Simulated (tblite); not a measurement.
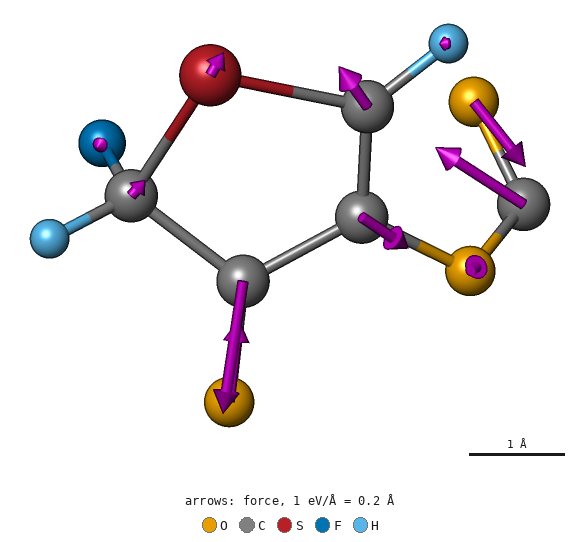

Starting geometry of C5H2FO3S (multiplicity 2) with the computed forces as purple arrows. Style: ball-and-stick. Shown from a free direction.

Computed with GFN2-xTB geometry optimisation, gas phase (tblite 0.8.0). 

### Is this structure relaxed? If not, where do the atoms go?

It isn't relaxed: the largest force vector, on a C atom, is 7.16 eV/Å. The final displacements have little in common with the starting forces (cosine between the two patterns 0.18). An O atom moves most after the best rigid fit: 1.82 Å. By element the largest moves are O 1.82 Å, F 1.18 Å, H 0.91 Å, C 0.60 Å, S 0.44 Å. Some distances before and after: C–O 1.390 → 1.281 Å, C–S 1.820 → 1.721 Å, C–O 1.281 → 1.200 Å, C–C 1.490 → 1.554 Å. Bond angles that change, for instance: O–C–O 118.2° → 135.7°, S–C–C 96.8° → 108.0°, C–C–S 106.7° → 115.5°. Groups turn about C–O by about 70°, C–C by about 35°, C–S by about 25°. Over 128 geometry steps the energy falls by 1.453 eV.

Timing: the GFN2-xTB geometry optimisation behind this (12 atoms in its input) took 0.87 s of wall time on one thread of Arm Neoverse V1, with a peak memory of 0.18 GiB. The host was shared with other jobs.
